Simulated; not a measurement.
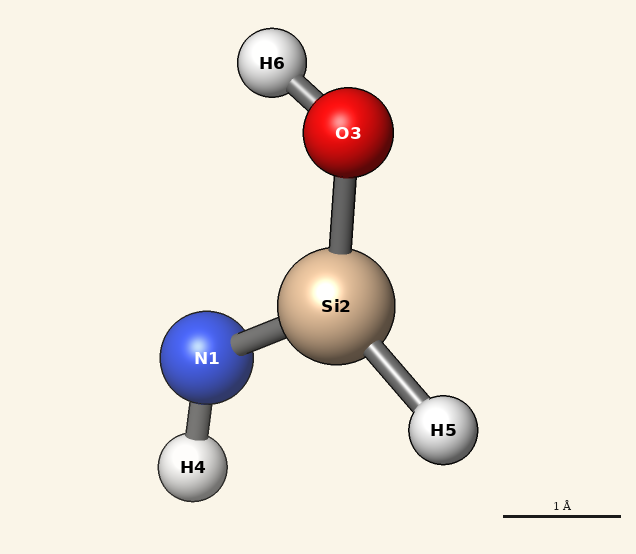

The picture comes from a calculation with the program.

Atoms carry their numbers in the input. Geometry: moved along internal coordinates away from the minimum.

List the bonds and their lengths.

```json
{"bond": "N1–Si2", "length (Å)": "1.580", "order": "double"}
{"bond": "N1–H4", "length (Å)": "1.008", "order": "single"}
{"bond": "Si2–O3", "length (Å)": "1.565", "order": "single"}
{"bond": "Si2–H5", "length (Å)": "1.478", "order": "single"}
{"bond": "O3–H6", "length (Å)": "0.962", "order": "single"}
```

Cost: the PBE-D4/def2-TZVPP run behind this (6 atoms in its input) took 1.7 s of wall time on 2 threads (processor not recorded). The program was a development build.
